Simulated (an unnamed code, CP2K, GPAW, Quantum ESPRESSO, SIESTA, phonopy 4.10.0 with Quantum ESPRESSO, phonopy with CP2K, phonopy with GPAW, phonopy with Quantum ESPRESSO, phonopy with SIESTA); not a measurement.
**Na3TeI (Pm-3m): modes at Γ in several programs**

Aim: the zone-centre modes of Na3TeI (Pm-3m) from the forces on displaced atoms, in more than one program.

Main program and level: Quantum ESPRESSO 7.5; DFT PBEsol, plane waves, GBRV ultrasoft pseudopotentials (first level).

The structure was built from a prototype and need not be the compound's stable phase.

## 1. The structure

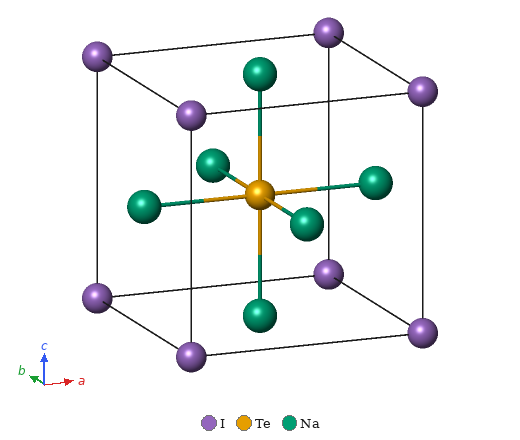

The starting structure, seen slightly off an axis (iodine purple, tellurium orange, sodium teal). Some periodic images of atoms are drawn too.

## 2. A first look

A cheap run with smearing and empty bands tells whether the crystal has a gap, which sets the smearing width and the k meshes later on.

This step: DFT PBEsol, scalar-relativistic, plane waves, PAW; PAW set soft_1 (unnamed code).

File input.yaml:

```yaml
crystal:
  lattice:
    - [6.137, 0.0, 0.0]
    - [0.0, 6.137, 0.0]
    - [0.0, 0.0, 6.137]
  atoms:
    - { symbol: I, position: [0.0, 0.0, 0.0] }
    - { symbol: Te, position: [0.5, 0.5, 0.5] }
    - { symbol: Na, position: [0.5, 0.5, 0.0] }
    - { symbol: Na, position: [0.5, 0.0, 0.5] }
    - { symbol: Na, position: [0.0, 0.5, 0.5] }
kpoints:
  mp_grid: { grid: [4, 4, 4] }
hamiltonian:
  xc: pbesol
  pseudopotentials: { kind: paw, paw: { folder: soft_1 }, xc_functional: pbe }
scf:
  occupations: { method: gaussian, width: 0.1 }
output:
  forces: true
  stress: true
  eigenvalues: true
```

Run with:

```
$ dft run input.yaml --threads 4 --pin off --max-ram 9216MiB --backend cpu --events-out ev --progress --plain --runs-dir out
```

Numbers of over 12 decimals in the logs are rounded to 6 here.

The program printed:

```text
Engine: dft, aarch64-unknown-linux-gnu
Pseudopotentials: kind: paw
Pseudopotential: I, paw, valence charge 17, recommended cutoff 420 eV (normal), soft_1/I.paw
Pseudopotential: Te, paw, valence charge 16, recommended cutoff 420 eV (normal), soft_1/Te.paw
Pseudopotential: Na, paw, valence charge 9, recommended cutoff 420 eV (normal), soft_1/Na.paw
Functional definition: PBEsol
  exchange = pbesol_x
  correlation = pbesol_c
Crystal: 5 atoms, lattice volume = 231.136 Å³
Basis set: ecut = 420 eV, 4553 PW (Γ), exchange–correlation on 90×90×90 points (8 copies of the dense FFT grid, shifted against one another)
Bands: 36, of which v1, the nominal top of the filled ones, is band 30 counted from 1 (29 counted from 0)
Symmetry: 48 space group operations
Space group: Pm-3m (ITA 221), of the structure as read, at distance tolerance 6.1e-5 Å
k-points: 10 of 64
[...]
--- Forces (eV/Å), atoms counted from 1 ---
  atom   1  I     -0.00000000    -0.00000000     0.00000000
  atom   2  Te     0.00000000    -0.00000000    -0.00000000
  atom   3  Na     0.00000000     0.00000000    -0.00000000
  atom   4  Na     0.00000000    -0.00000000     0.00000000
  atom   5  Na     0.00000000    -0.00000000     0.00000000
  max |Σ_I F_I| component: 1.68e-28 eV/Å
--- Stress (GPa, compression-positive) ---
       -1.670684       0.000000       0.000000
        0.000000      -1.670684       0.000000
        0.000000       0.000000      -1.670684
  P = ⅓ Tr σ = -1.6707 GPa (-16.707 kbar)
--- Band table (eV; the first three rows and the last of 10) ---
  k-point 0: bands = [... 26 lower, -0.1299, 0.5793, 0.5793, 0.5793, 2.6710, 4.5214, 4.5214, 7.1037, ... 1 higher]
  k-point 1: bands = [... 26 lower, -0.0449, 0.1974, 0.4907, 0.4907, 3.3391, 4.7646, 4.9415, 6.6494, ... 1 higher]
  k-point 2: bands = [... 26 lower, 0.0914, 0.0914, 0.3503, 0.3503, 4.3309, 4.7529, 5.3366, 5.7116, ... 1 higher]
  k-point 9: bands = [... 26 lower, -0.1279, -0.0619, -0.0619, -0.0619, 5.4528, 5.4528, 5.4528, 6.0710, ... 1 higher]
[key lines of the parts left out:]
SCF converged after 10 iterations
Free energy (F): -18765.791526 eV
Fermi energy:    1.627771 eV
```

Run time: 1.8 s. Hardware: 4 threads of Arm Neoverse V1, shared host; peak memory 0.58 GiB; 6.5 s of CPU time.

Numbers from this step:

```
pressure          : -1.671 GPa
gap on the k-mesh : 2.092 eV
volume per atom   : 46.23 Å³
```

A gap of 2.1 eV opens on this mesh, so the crystal is taken as an insulator; the start stands at -1.7 GPa.

## 3. Relaxing the cell, Quantum ESPRESSO PBEsol

A level has its own equilibrium cell, which is sought here; levels that aren't relaxed below take the first one's cell. Plane waves with GBRV ultrasoft potentials: the basis doesn't move with the atoms and converges with the cutoff.

This step: DFT PBEsol, plane waves, GBRV ultrasoft pseudopotentials (Quantum ESPRESSO 7.5).

File relax.py:

```python
import os
import numpy as np
from ase.io import read, write
from ase.calculators.espresso import Espresso, EspressoProfile
from ase.constraints import FixSymmetry
from ase.optimize import BFGS
from ase.filters import FrechetCellFilter

def calculator(label):
    return Espresso(profile=EspressoProfile(command='mpirun -n 4 pw.x -nk 4', pseudo_dir=os.path.abspath('pseudo')), directory=label,
                    pseudopotentials={'I': 'I.upf', 'Te': 'Te.upf', 'Na': 'Na.upf'}, kpts=(4, 4, 4),
                    input_data=dict(ecutwfc=61.0, ecutrho=366.0, occupations='smearing', smearing='gaussian', degauss=0.002, conv_thr=1e-10,
                                    mixing_beta=0.7, electron_maxstep=200, tprnfor=True, tstress=True, disk_io='none'))

atoms = read('POSCAR')
atoms.set_constraint(FixSymmetry(atoms, symprec=1e-3))
atoms.calc = calculator('relax')
opt = BFGS(FrechetCellFilter(atoms), trajectory='relax.traj')
if not opt.run(fmax=0.002, steps=80):
    raise RuntimeError('relaxation not converged')
print('cell', atoms.cell.cellpar().round(4), 'volume per atom', round(atoms.get_volume() / len(atoms), 4))
```

File POSCAR:

```
I  Te Na
 1.0000000000000000
     6.1369999999999996    0.0000000000000000    0.0000000000000000
     0.0000000000000000    6.1369999999999996    0.0000000000000000
     0.0000000000000000    0.0000000000000000    6.1369999999999996
 I   Te  Na 
   1   1   3
Direct
  0.0000000000000000  0.0000000000000000  0.0000000000000000
  0.5000000000000000  0.5000000000000000  0.5000000000000000
  0.5000000000000000  0.5000000000000000  0.0000000000000000
  0.5000000000000000  0.0000000000000000  0.5000000000000000
  0.0000000000000000  0.5000000000000000  0.5000000000000000
```

Run with:

```
$ python relax.py
```

The program printed:

```text
[clock times left out]
Step          Energy          fmax
BFGS:    0    -5134.300334        0.477282
BFGS:    1    -5134.309981        0.468317
BFGS:    2    -5134.502755        0.162072
BFGS:    3    -5134.522553        0.039441
BFGS:    4    -5134.523780        0.002387
BFGS:    5    -5134.523789        0.000036
cell [ 5.7876  5.7876  5.7876 90.     90.     90.    ] volume per atom 38.7718
```

Relaxation path:

| step | energy less that of the first step (eV) | volume (Å³) |
| --- | --- | --- |
| 1 | 0.0000 | 231.14 |
| 2 | -0.0096 | 230.19 |
| 3 | -0.2024 | 204.16 |
| 4 | -0.2222 | 191.60 |
| 5 | -0.2234 | 194.00 |
| 6 | -0.2235 | 193.86 |

```csv
"conventional cell, symmetrised",before,after,change
a (Å),6.137,5.788,-5.7 %
b (Å),6.137,5.788,-5.7 %
c (Å),6.137,5.788,-5.7 %
volume (Å³/atom),46.23,38.77,-16.1 %
```

Final coordinates:

```cif
data_structure
_symmetry_space_group_name_H-M 'P 1'
_symmetry_Int_Tables_number 1
_cell_length_a 5.7876
_cell_length_b 5.7876
_cell_length_c 5.7876
_cell_angle_alpha 90.000
_cell_angle_beta 90.000
_cell_angle_gamma 90.000
_cell_volume 193.86
loop_
_atom_site_label
_atom_site_type_symbol
_atom_site_fract_x
_atom_site_fract_y
_atom_site_fract_z
_atom_site_occupancy
I1 I 0.00000 0.00000 0.00000 1
Te2 Te 0.50000 0.50000 0.50000 1
Na3 Na 0.50000 0.50000 0.00000 1
Na4 Na 0.50000 0.00000 0.50000 1
Na5 Na 0.00000 0.50000 0.50000 1
```

Numbers from this step:

| Quantity | Value |
| --- | --- |
| volume per atom | 38.77 Å³ |

The cutoff is raised for this step, since the stress converges more slowly than the forces and a low one would shrink the cell.

## 4. Forces on displaced atoms, Quantum ESPRESSO PBEsol (own cell)

At the zone centre all cells move alike, so single atoms of the unit cell are moved, by 0.02 Å along the few directions that symmetry leaves unlike.

File forces.py:

```python
import os
import numpy as np
from ase.io import read, write
from ase.calculators.espresso import Espresso, EspressoProfile
from glob import glob

def calculator(label):
    return Espresso(profile=EspressoProfile(command='mpirun -n 4 pw.x -nk 4', pseudo_dir=os.path.abspath('pseudo')), directory=label,
                    pseudopotentials={'I': 'I.upf', 'Te': 'Te.upf', 'Na': 'Na.upf'}, kpts=(4, 4, 4),
                    input_data=dict(ecutwfc=45.0, ecutrho=270.0, occupations='smearing', smearing='gaussian', degauss=0.002, conv_thr=1e-10,
                                    mixing_beta=0.7, electron_maxstep=200, tprnfor=True, tstress=False, disk_io='none'))

forces = []
for name in sorted(glob('POSCAR-*')):
    atoms = read(name, format='vasp')
    atoms.calc = calculator(name.replace('POSCAR', 'disp'))
    forces.append(atoms.get_forces())
    print(name, 'energy', round(atoms.get_potential_energy(), 6), 'eV  largest force', round(float(abs(forces[-1]).max()), 5), 'eV/A', flush=True)
np.save('forces.npy', np.array(forces))
```

File POSCAR:

```
I  Te Na
 1.0000000000000000
     5.7875566000000029    0.0000000000000000    0.0000000000000000
     0.0000000000000000    5.7875566000000029    0.0000000000000000
     0.0000000000000000    0.0000000000000000    5.7875566000000029
 I   Te  Na 
   1   1   3
Direct
  0.0000000000000000  0.0000000000000000  0.0000000000000000
  0.5000000000000000  0.5000000000000000  0.5000000000000000
  0.5000000000000000  0.5000000000000000  0.0000000000000000
  0.5000000000000000  0.0000000000000000  0.5000000000000000
  0.0000000000000000  0.5000000000000000  0.5000000000000000
```

File displace.py:

```python
import phonopy
from phonopy.interface.calculator import read_crystal_structure, write_supercells_with_displacements

cell, info = read_crystal_structure('POSCAR', interface_mode='vasp')
ph = phonopy.Phonopy(cell, supercell_matrix=[1, 1, 1], primitive_matrix='P')
ph.generate_displacements(distance=0.02)
write_supercells_with_displacements('vasp', ph.supercell, ph.supercells_with_displacements)
ph.save('phonopy_disp.yaml')
print(len(ph.supercells_with_displacements), 'displaced supercells of', len(ph.supercell), 'atoms')
```

Run with:

```
$ python displace.py
$ python forces.py
```

The program printed:

```text
POSCAR-001 energy -5134.518673 eV  largest force 0.00823 eV/A
POSCAR-002 energy -5134.517716 eV  largest force 0.0943 eV/A
POSCAR-003 energy -5134.51819 eV  largest force 0.06974 eV/A
```

The largest force components lie between 0.0082 and 0.094 eV/Å. The forces are taken at 45 Ry, well under the cutoff of the relaxation, so they carry a larger basis error.

## 5. From forces to phonons, Quantum ESPRESSO PBEsol (own cell)

Forces over shifts give the constants, symmetry fills in the rest, and the drift of the forces is removed so that the acoustic modes vanish at Γ.

File phonons.py:

```python
import numpy as np
import phonopy

ph = phonopy.load('phonopy_disp.yaml', produce_fc=False, is_nac=False)
f = np.load('forces.npy')
ph.forces = f - f.mean(axis=1, keepdims=True)
ph.produce_force_constants()
ph.symmetrize_force_constants()
ph.run_qpoints([[0, 0, 0]])
print('THz', np.round(ph.qpoints.frequencies[0], 3))
ph.set_irreps([0, 0, 0], degeneracy_tolerance=0.05)
ph.show_irreps()
```

Run with:

```
$ python phonons.py
```

The program printed:

```text
THz [-1.866 -1.866 -1.866 -1.693 -1.693 -1.693  0.     0.     0.     1.488
  1.488  1.488  7.773  7.773  7.773]

-------------------------------
  Irreducible representations
-------------------------------
q-point: [0. 0. 0.]
Point group: m-3m
Point group at q-point: m-3m

Original rotation matrices:

     1         2         3         4         5         6
 --------  --------  --------  --------  --------  --------
  1  0  0  -1  0  0   0 -1  0   0  1  0  -1  0  0   1  0  0
  0  1  0   0 -1  0   1  0  0  -1  0  0   0 -1  0   0  1  0
  0  0  1   0  0 -1   0  0  1   0  0 -1   0  0  1   0  0 -1

     7         8         9        10        11        12
 --------  --------  --------  --------  --------  --------
  0  1  0   0 -1  0   1  0  0  -1  0  0   0 -1  0   0  1  0
 -1  0  0   1  0  0   0 -1  0   0  1  0  -1  0  0   1  0  0
  0  0  1   0  0 -1   0  0 -1   0  0  1   0  0 -1   0  0  1

    13        14        15        16        17        18
 --------  --------  --------  --------  --------  --------
 -1  0  0   1  0  0   0  1  0   0 -1  0   0  0  1   0  0 -1
  0  1  0   0 -1  0   1  0  0  -1  0  0   1  0  0  -1  0  0
  0  0 -1   0  0  1   0  0 -1   0  0  1   0  1  0   0 -1  0

    19        20        21        22        23        24
 --------  --------  --------  --------  --------  --------
  0  0  1   0  0 -1   0  0  1   0  0 -1   0  0  1   0  0 -1
  0 -1  0   0  1  0  -1  0  0   1  0  0   0  1  0   0 -1  0
  1  0  0  -1  0  0   0 -1  0   0  1  0  -1  0  0   1  0  0

    25        26        27        28        29        30
 --------  --------  --------  --------  --------  --------
  0  0 -1   0  0  1   0  0 -1   0  0  1   0  0 -1   0  0  1
  1  0  0  -1  0  0   0 -1  0   0  1  0  -1  0  0   1  0  0
  0 -1  0   0  1  0  -1  0  0   1  0  0   0  1  0   0 -1  0

    31        32        33        34        35        36
 --------  --------  --------  --------  --------  --------
  0  0 -1   0  0  1   0  1  0   0 -1  0   1  0  0  -1  0  0
[...]
37        38        39        40        41        42
 --------  --------  --------  --------  --------  --------
[...]
43        44        45        46        47        48
 --------  --------  --------  --------  --------  --------
[...]
Transformation matrix:

 1.000  0.000  0.000
 0.000  1.000  0.000
 0.000  0.000  1.000

Rotation matrices after transformation matrix:

     E         i        C4        S4       C4^2       sgh
 --------  --------  --------  --------  --------  --------
[...]
C4        S4       C4^2       sgh       C2        sgd
 --------  --------  --------  --------  --------  --------
[...]
C4^2       sgh       C2        sgd       C3        S6
 --------  --------  --------  --------  --------  --------
[...]
C2        sgd       C3        S6        C4        S4
 --------  --------  --------  --------  --------  --------
[...]
C3        S6        C2        sgd       C3        S6
 --------  --------  --------  --------  --------  --------
[...]
C4        S4        C3        S6        C4        S4
 --------  --------  --------  --------  --------  --------
[...]
0  1  0   0 -1  0   0  0  1   0  0 -1   0  0  1   0  0 -1
  1  0  0  -1  0  0   1  0  0  -1  0  0   0 -1  0   0  1  0

    C3        S6        C2        sgd       C3        S6
 --------  --------  --------  --------  --------  --------
  0 -1  0   0  1  0  -1  0  0   1  0  0   0 -1  0   0  1  0
  0  0  1   0  0 -1   0  0  1   0  0 -1   0  0 -1   0  0  1
 -1  0  0   1  0  0   0  1  0   0 -1  0   1  0  0  -1  0  0

    C2        sgd       C3        S6        C4        S4
 --------  --------  --------  --------  --------  --------
 -1  0  0   1  0  0   0  1  0   0 -1  0   1  0  0  -1  0  0
  0  0 -1   0  0  1   0  0 -1   0  0  1   0  0 -1   0  0  1
  0 -1  0   0  1  0  -1  0  0   1  0  0   0  1  0   0 -1  0

Character table:

  1 (  -1.866): T1u
    ( 3,   0.0) ( 3, 180.0) ( 1,   0.0) ( 1, 180.0) ( 1, 180.0) ( 1,   0.0)
    ( 1,   0.0) ( 1, 180.0) ( 1, 180.0) ( 1,   0.0) ( 1, 180.0) ( 1,   0.0)
    ( 1, 180.0) ( 1,   0.0) ( 1, 180.0) ( 1,   0.0) ( 0,   0.0) ( 0,   0.0)
    ( 1, 180.0) ( 1,   0.0) ( 0,   0.0) ( 0,   0.0) ( 1,   0.0) ( 1, 180.0)
    ( 0,   0.0) ( 0,   0.0) ( 1, 180.0) ( 1,   0.0) ( 0,   0.0) ( 0,   0.0)
    ( 1,   0.0) ( 1, 180.0) ( 0,   0.0) ( 0,   0.0) ( 1,   0.0) ( 1, 180.0)
    ( 0,   0.0) ( 0,   0.0) ( 1, 180.0) ( 1,   0.0) ( 0,   0.0) ( 0,   0.0)
    ( 1, 180.0) ( 1,   0.0) ( 0,   0.0) ( 0,   0.0) ( 1,   0.0) ( 1, 180.0)

  4 (  -1.693): T2u
    ( 3,   0.0) ( 3, 180.0) ( 1, 180.0) ( 1,   0.0) ( 1, 180.0) ( 1,   0.0)
    ( 1, 180.0) ( 1,   0.0) ( 1, 180.0) ( 1,   0.0) ( 1,   0.0) ( 1, 180.0)
    ( 1, 180.0) ( 1,   0.0) ( 1,   0.0) ( 1, 180.0) ( 0,   0.0) ( 0,   0.0)
    ( 1,   0.0) ( 1, 180.0) ( 0,   0.0) ( 0,   0.0) ( 1, 180.0) ( 1,   0.0)
    ( 0,   0.0) ( 0,   0.0) ( 1,   0.0) ( 1, 180.0) ( 0,   0.0) ( 0,   0.0)
    ( 1, 180.0) ( 1,   0.0) ( 0,   0.0) ( 0,   0.0) ( 1, 180.0) ( 1,   0.0)
    ( 0,   0.0) ( 0,   0.0) ( 1,   0.0) ( 1, 180.0) ( 0,   0.0) ( 0,   0.0)
    ( 1,   0.0) ( 1, 180.0) ( 0,   0.0) ( 0,   0.0) ( 1, 180.0) ( 1,   0.0)

  7 (  -0.000): T1u
[...]
10 (   1.488): T1u
[...]
13 (   7.773): T1u
    ( 3,   0.0) ( 3, 180.0) ( 1,   0.0) ( 1, 180.0) ( 1, 180.0) ( 1,   0.0)
    ( 1,   0.0) ( 1, 180.0) ( 1, 180.0) ( 1,   0.0) ( 1, 180.0) ( 1,   0.0)
    ( 1, 180.0) ( 1,   0.0) ( 1, 180.0) ( 1,   0.0) ( 0,   0.0) ( 0,   0.0)
    ( 1, 180.0) ( 1,   0.0) ( 0,   0.0) ( 0,   0.0) ( 1,   0.0) ( 1, 180.0)
    ( 0,   0.0) ( 0,   0.0) ( 1, 180.0) ( 1,   0.0) ( 0,   0.0) ( 0,   0.0)
    ( 1,   0.0) ( 1, 180.0) ( 0,   0.0) ( 0,   0.0) ( 1,   0.0) ( 1, 180.0)
    ( 0,   0.0) ( 0,   0.0) ( 1, 180.0) ( 1,   0.0) ( 0,   0.0) ( 0,   0.0)
    ( 1, 180.0) ( 1,   0.0) ( 0,   0.0) ( 0,   0.0) ( 1,   0.0) ( 1, 180.0)
```

Worked out from the results:

```
highest optical zone-centre mode (no LO-TO term) : 259.3 cm⁻¹
lowest optical zone-centre mode                  : -62.24 cm⁻¹
```

No LO-TO term; unit eigenvectors of the mass-weighted matrix. The modes at Γ (shares of kinetic energy by element, %) (negative means imaginary):

| mode | frequency (cm⁻¹) | symmetry | I % | Te % | Na % |
| --- | --- | --- | --- | --- | --- |
| 1 | -62.2 | T1u | 27 | 0 | 73 |
| 2 | -62.2 | T1u | 27 | 0 | 73 |
| 3 | -62.2 | T1u | 27 | 0 | 73 |
| 4 | -56.5 | T2u | 0 | 0 | 100 |
| 5 | -56.5 | T2u | 0 | 0 | 100 |
| 6 | -56.5 | T2u | 0 | 0 | 100 |
| 7 | 0.0 | T1u | 39 | 39 | 21 |
| 8 | 0.0 | T1u | 39 | 39 | 21 |
| 9 | 0.0 | T1u | 39 | 39 | 21 |
| 10 | 49.6 | T1u | 34 | 47 | 19 |
| 11 | 49.6 | T1u | 34 | 47 | 19 |
| 12 | 49.6 | T1u | 34 | 47 | 19 |
| 13 | 259.3 | T1u | 0 | 13 | 87 |
| 14 | 259.3 | T1u | 0 | 13 | 87 |
| 15 | 259.3 | T1u | 0 | 13 | 87 |

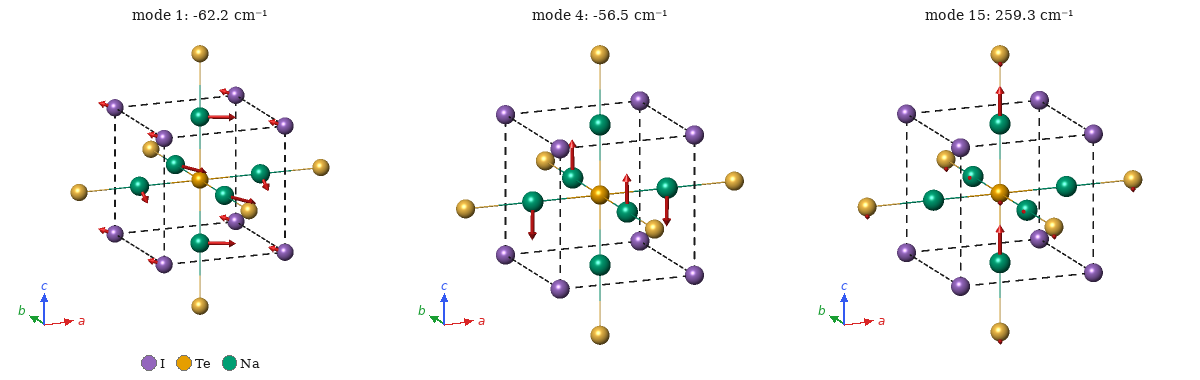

Displacement patterns of modes 1, 4 and 15 at Γ; arrows are exaggerated. Some periodic images of atoms are drawn too.

The lowest optical mode at Γ is imaginary, 62i cm⁻¹.

## 6. Displaced cells, GPAW LDA

Plane waves don't move with the atoms and converge with the cutoff; the PAW setups add fixed atomic parts.

This step: DFT LDA, scalar-relativistic, plane waves, GPAW PAW setups (GPAW 26.7.0).

File forces.py:

```python
import os
import numpy as np
from ase.io import read, write
from gpaw import GPAW, PW, FermiDirac
from glob import glob
from ase.parallel import parprint, world

def calculator(label):
    return GPAW(mode=PW(650), xc='LDA', kpts={'size': (4, 4, 4), 'gamma': True}, occupations=FermiDirac(0.01),
                convergence={'forces': 1e-4, 'density': 1e-7}, maxiter=200, txt=label + '.txt')

forces = []
for name in sorted(glob('POSCAR-*')):
    atoms = read(name, format='vasp')
    atoms.calc = calculator(name.replace('POSCAR', 'disp'))
    forces.append(atoms.get_forces())
    parprint(name, 'energy', round(atoms.get_potential_energy(), 6), 'eV  largest force', round(float(abs(forces[-1]).max()), 5), 'eV/A', flush=True)
if world.rank == 0:
    np.save('forces.npy', np.array(forces))
```

POSCAR is that of step 4.

displace.py is that of step 4.

Run with:

```
$ python displace.py
$ mpirun -n 4 gpaw python forces.py
```

The program printed:

```text
POSCAR-001 energy -14.66613 eV  largest force 0.00765 eV/A
POSCAR-002 energy -14.665204 eV  largest force 0.08888 eV/A
POSCAR-003 energy -14.665658 eV  largest force 0.06442 eV/A
```

Worked out from the results:

```
net force left over, by displaced cell : 0, 0, 0 eV/Å
```

The largest force components lie between 0.0076 and 0.089 eV/Å.

(Continued in part 2 of 3.)

[Host names and launcher messages were left out of these logs when they were recorded.]

[Logs are printed without paths, hosts, clocks, repeated set-up lines and the standing remarks that a program may print on its own settings, such as how far it seeks lower states.]

[Hosts, paths, dates, database ids (printed as entryN), source tags and the programs' standing remarks are cut or masked in the printed files.]
